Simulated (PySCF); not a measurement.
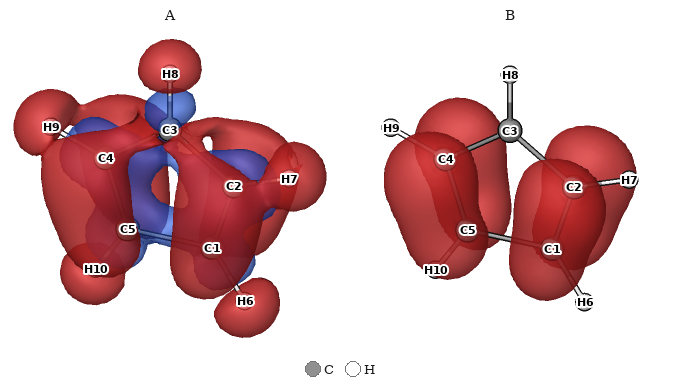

*C5H5, charge +1, SMILES `C1=C[CH+]C=C1`. The Fukui function f⁻ from two separate SCF calculations and the density of the HOMO, at ±0.02 e/Å³ (red positive, blue negative).*

Computed with PySCF, PBE0/6-31+G*, geometry: GFN2-xTB. This is a single-reference result, which may miss multireference character in this system. No frequency check shows the geometry to be a minimum.

Which panel is which, and how good is the frozen-orbital picture?

Answer. A is f⁻ (it has negative regions), B the HOMO density. The HOMO lies on C2 and C4 (26 % each), C1 and C5 (18 % each) and C3 (5 %); f⁻ (Hirshfeld-condensed) is largest on C2 and C4 (0.18 each) and C1 and C5 (0.14 each); the vertical ionisation energy is 15.26 eV. Relaxation shifts 24 % of the electron between atoms. The orbital energy is −12.99 eV.

The PySCF run behind this (10 atoms in its input) took 2.6 min of wall time on one thread of Arm Neoverse V1. The host was shared with other jobs.
